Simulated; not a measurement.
# Layer-resolved density of states of two layers of Hf₂CF₂ MXene

The density of states of two layers of Hf₂CF₂ MXene, projected onto the atoms of each layer (LDA, 24 × 24 k-points in the plane). Symbols along the top name the layers, the dashed line is the Fermi level. The brightest or darkest 1 % of values share one colour.

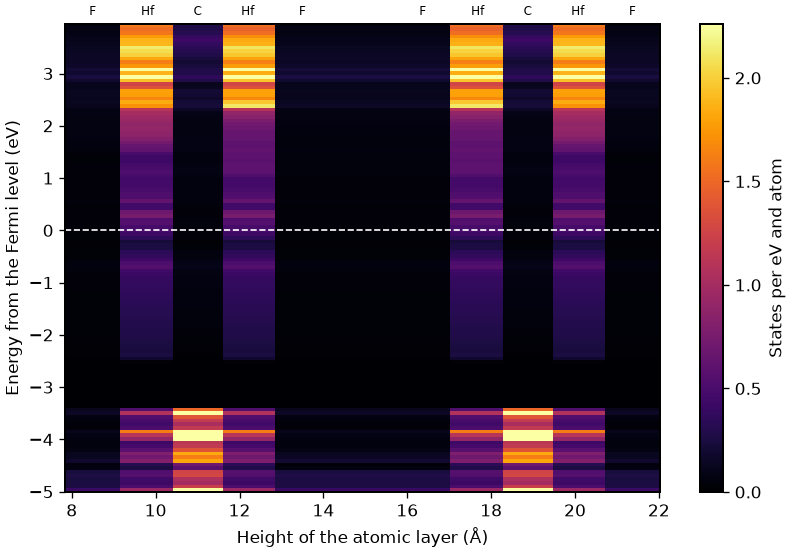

Within 1 eV of the Fermi level the Hf layers at 9.8, 12.2, 17.7 and 20.1 Å have the most states, 0.46 per eV and atom, and the F layers at 8.5, 13.5, 16.4 and 21.4 Å the fewest, 0.04. Spin–orbit coupling is left out. The sheet is a model: the run doesn't tell whether it can be made.

Unless a measurement is named, the values are calculated.

Measured cost: 100 s on 4 threads of Arm Neoverse V2, shared host (SCF and DOS, LDA, Hf2CF2, 10 atoms, k-mesh 24×24×1, cutoff 600 eV).
